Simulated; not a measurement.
**C2F3I (trifluoroiodoethylene) at 6 levels**

Aim: a comparison of 6 runs (HF/3-21G, BHLYP/def2-SVP, CAM-B3LYP/def2-SVP, PBE/def2-SVP, wB97M-V/def2-SVP, CCSD(T)/def2-SVP) of C2F3I (trifluoroiodoethylene). 

The results are computed with an electronic-structure code.

45 further runs of the same task are left out: 1 that didn't finish, 44 set aside as unsound or not needed. Runs told in other sessions of the task aren't counted.

## Step 1: The molecule

C2F3I has 6 atoms, charge 0, and is taken as a singlet. SMILES: `FC(F)=C(F)I`. The C2–C4 distance was set to 2.384 Å, away from the relaxed value. At this shape a bond of the SMILES string is far longer than usual.

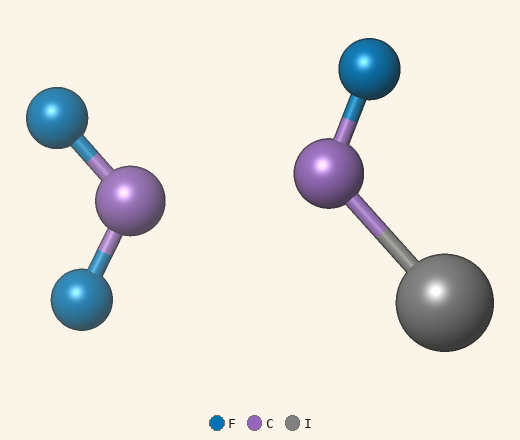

Viewed from a chosen angle; fluorine blue, carbon purple, iodine grey.

## Step 2: The energy at HF/3-21G (run 1)

run.yaml reads:

```yaml
crystal:
  periodic: [false, false, false]
  atoms:
    - {symbol: F, position_ang: [0.534204, -2.620663, 0.744993]}
    - {symbol: C, position_ang: [-0.325196, -1.639963, 0.630693]}
    - {symbol: F, position_ang: [-1.515996, -1.979063, 1.049393]}
    - {symbol: C, position_ang: [0.232800, 0.507600, -0.241400]}
    - {symbol: F, position_ang: [1.477400, 0.747900, -0.640000]}
    - {symbol: I, position_ang: [-1.105100, 2.056700, -0.427000]}
basis:
  gaussian:
    orbitals: 3-21G-spherical.json
hamiltonian:
  xc: hf
output: {orbitals: {seedname: orbitals}}
accuracy: high
```

The basis set 3-21G is read from a file made from the Basis Set Exchange's data (not shown).

Started as:

```
$ dft run run.yaml --threads 1 --pin off --max-ram 2610MiB --events-out events.jsonl --progress --plain --runs-dir runs
```

What it wrote:

```text
Warning: RAYON_NUM_THREADS=1 ignored (pool sized by the plan → 1); use --threads N
Functional definition: HF
  name "HF"
  exchange = exact_x
  correlation = 0
1540 factors; integrals over basis functions are off by at most 3.3e-8 eV
mean field evaluation 1: about -197525.3433 eV, gradient 3.3e1 eV
mean field evaluation 2: about -197525.7380 eV, gradient 3.3e1 eV
mean field evaluation 4: about -197528.6449 eV, gradient 2.9e0 eV
mean field evaluation 8: about -197528.7404 eV, gradient 5.8e-1 eV
mean field evaluation 16: about -197528.7455 eV, gradient 6.2e-7 eV
mean field evaluation 32: about -197504.5546 eV, gradient 4.8e0 eV
mean field -197528.74545482 eV, -7259.0475056720 hartree, gradient 1.7e-8 eV, S^2 0.000000; 0 other end points of the search recorded, 0 dependent functions left out
reference -197528.74545482 eV, -7259.0475056720 hartree; 46, 46 occupied and 30, 30 virtual orbitals, 1540 factors
Total energy: -197528.74545482 eV, -7259.0475056720 hartree
```

Wall time 3.3 s (1 thread of Arm Neoverse V1, shared host); peak memory 0.26 GiB.

## Step 3: A single-point energy at BHLYP/def2-SVP (core potential) (run 2)

run.yaml reads:

```yaml
crystal:
  periodic: [false, false, false]
  atoms:
    - symbol: F
      position_ang: [0.534204, -2.620663, 0.744993]
    - symbol: C
      position_ang: [-0.325196, -1.639963, 0.630693]
    - symbol: F
      position_ang: [-1.515996, -1.979063, 1.049393]
    - symbol: C
      position_ang: [0.232800, 0.507600, -0.241400]
    - symbol: F
      position_ang: [1.477400, 0.747900, -0.640000]
    - symbol: I
      position_ang: [-1.105100, 2.056700, -0.427000]
basis:
  gaussian:
    orbitals: def2-SVP
hamiltonian:
  xc: {name: BHLYP}
accuracy: high
output: {orbitals: {seedname: orbitals}}
```

Started as:

```
$ dft run run.yaml --threads 1 --pin off --max-ram 2610MiB --events-out events.jsonl --progress --plain --runs-dir runs
```

What it wrote:

```text
Warning: RAYON_NUM_THREADS=1 ignored (pool sized by the plan → 1); use --threads N
Functional definition: BHLYP
  name "BHLYP"
  parameter a = 0.5
  exchange = (1 - a)*b88_x + a*exact_x
  correlation = lyp_c
2143 factors; integrals over basis functions are off by at most 3.1e-9 eV
mean field evaluation 1: about -18301.9521 eV, gradient 3.1e1 eV
mean field evaluation 2: about -18301.6196 eV, gradient 3.6e1 eV
mean field evaluation 4: about -18303.5333 eV, gradient 1.8e0 eV
mean field evaluation 8: about -18303.9175 eV, gradient 3.5e-1 eV
mean field evaluation 16: about -18303.9181 eV, gradient 8.9e-4 eV
mean field evaluation 32: about -18303.9181 eV, gradient 7.4e-8 eV
mean field -18303.91808133 eV, -672.6565826477 hartree, gradient 7.4e-8 eV, S^2 0.000000; 0 other end points of the search recorded, 0 dependent functions left out
reference -18303.91810402 eV, -672.6565834814 hartree; 32, 32 occupied and 64, 64 virtual orbitals, 2143 factors
Total energy: -18303.91810402 eV, -672.6565834814 hartree
```

Wall time 11 s (1 thread of Arm Neoverse V1, shared host); peak memory 0.36 GiB.

Runs 3 to 5 aren't shown in full; the table further down has their settings and results.

## Step 4: A single-point energy at CCSD(T)/def2-SVP (core potential) (run 6)

job.yaml reads:

```yaml
crystal:
  periodic: [false, false, false]
  atoms:
    - symbol: F
      position_ang: [0.534204, -2.620663, 0.744993]
    - symbol: C
      position_ang: [-0.325196, -1.639963, 0.630693]
    - symbol: F
      position_ang: [-1.515996, -1.979063, 1.049393]
    - symbol: C
      position_ang: [0.232800, 0.507600, -0.241400]
    - symbol: F
      position_ang: [1.477400, 0.747900, -0.640000]
    - symbol: I
      position_ang: [-1.105100, 2.056700, -0.427000]
basis:
  gaussian:
    orbitals: def2-SVP
correlation:
  method: ccsd_t
  frozen_orbitals: {C: 1, F: 1, I: 4}
accuracy: high
scf:
  omitted_lower_state_checks: [cluster_reference, increment]
```

Started as:

```
$ dft run job.yaml --threads 1 --pin off --max-ram 2610MiB --events-out events.jsonl --progress --plain --runs-dir runs
```

What it wrote, shortened:

```text
Warning: RAYON_NUM_THREADS=1 ignored (pool sized by the plan → 1); use --threads N
Functional definition: HF
  name "HF"
[...]
2143 factors; integrals over basis functions are off by at most 3.1e-9 eV
[...]
mean field -18234.72390638 eV, -670.1137436198 hartree, gradient 2.5e-8 eV, S^2 0.000000; 0 other end points of the search recorded, 0 dependent functions left out; unrestricted orbitals would lower it
9 core orbitals not correlated: weight in the atoms' cores, before any rotation towards them, 1.000 or more for the frozen orbitals, at most 0.000 for the correlated occupied ones
reference -18234.72390638 eV, -670.1137436198 hartree; 23, 23 occupied and 64, 64 virtual orbitals, 2143 factors
second order -24.80522510 eV of doubles, -0.00000000 eV of singles
cycle   1  -24.72342546 eV  change    8.2e-2 eV  update   1.6e-1
[...]
cycle  36  -25.78745563 eV  change    1.1e-9 eV  update   2.2e-9
perturbative correction -0.81660268 eV, -0.0300095950 hartree
Total energy: -18261.32796469 eV, -671.0914247298 hartree
Checks for a lower state left out: cluster_reference, increment
```

It took 1.9 min on 1 thread of Arm Neoverse V1, shared host; peak memory 0.72 GiB.

## Step 5: The series

```
run                                level  core potential  frozen core orbitals   energy (Eh)  HOMO energy (eV)  LUMO energy (eV)  HOMO–LUMO gap (eV)  wall time
  1                             HF/3-21G            none                     –  -7259.047506             -8.25              1.24                9.50      3.3 s
  2      BHLYP/def2-SVP (core potential)        def2-SVP                     –   -672.656583             -6.46             -1.84                4.62       11 s
  3  CAM-B3LYP/def2-SVP (core potential)        def2-SVP                     –   -672.766608             -6.45             -1.70                4.76       12 s
  4        PBE/def2-SVP (core potential)        def2-SVP                     –   -672.513083             -3.85             -3.84                0.01       13 s
  5    wB97M-V/def2-SVP (core potential)        def2-SVP                     –   -672.764627             -7.36             -0.64                6.72      2 min
  6    CCSD(T)/def2-SVP (core potential)        def2-SVP                     9   -671.091425                 –                 –                   –    1.9 min
```

## Step 6: Results

```
                                          quantity          value
                               run 6: total energy  -671.09142 Eh
run 6: correlation energy (9 core orbitals frozen)     -977.7 mEh
                             run 6: (T) correction     -30.01 mEh
                              run 6: T1 diagnostic          0.020
```

What this shows: Over runs 1, 2, 3, 4, 5 the HOMO–LUMO gap runs from 0.01 eV (PBE/def2-SVP) to 9.50 eV (HF/3-21G). The two ends differ in method and basis and core potential. Totals of different functionals can't be ranked against each other. Some runs of one species differ in core potentials or relativity; totals across that change don't compare. In run 6 the log says that unrestricted orbitals would lower the reference, so the values rest on an unstable closed-shell determinant (other closed-shell runs at this shape may share the fault). In all runs a closed-shell determinant meets a far-stretched bond; if it breaks into open shells, such a determinant describes it badly, and no broken-symmetry solution was shown. In run 1 relativity is left out where basis or elements ask for it. All runs together took 4.6 min, the longest 2 min.
